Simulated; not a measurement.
# Where F sits on Ag(110)

F atoms on one face of an Ag(110) slab of five planes, one for every four atoms of the outermost plane. The atoms were relaxed with r²SCAN. Deeper planes are drawn paler.

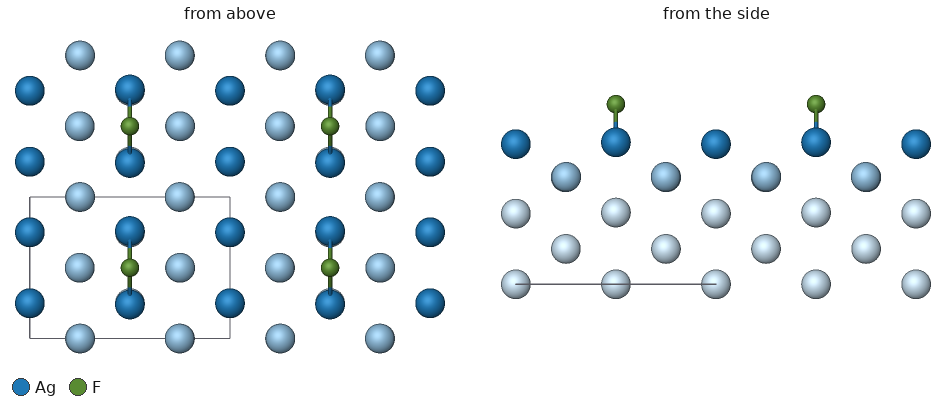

Each F sits on a bridge between two atoms, 1.60 Å above the outermost plane of Ag, with F–Ag distances of 2.17 Å. Whether another site would be lower in energy isn't told by this run.

The run (relaxation of atoms and DOS, r2SCAN, Ag20F, 21 atoms, k-mesh 4×5×1, cutoff 500 eV) took 19 min on 4 threads of Arm Neoverse V1, shared host.
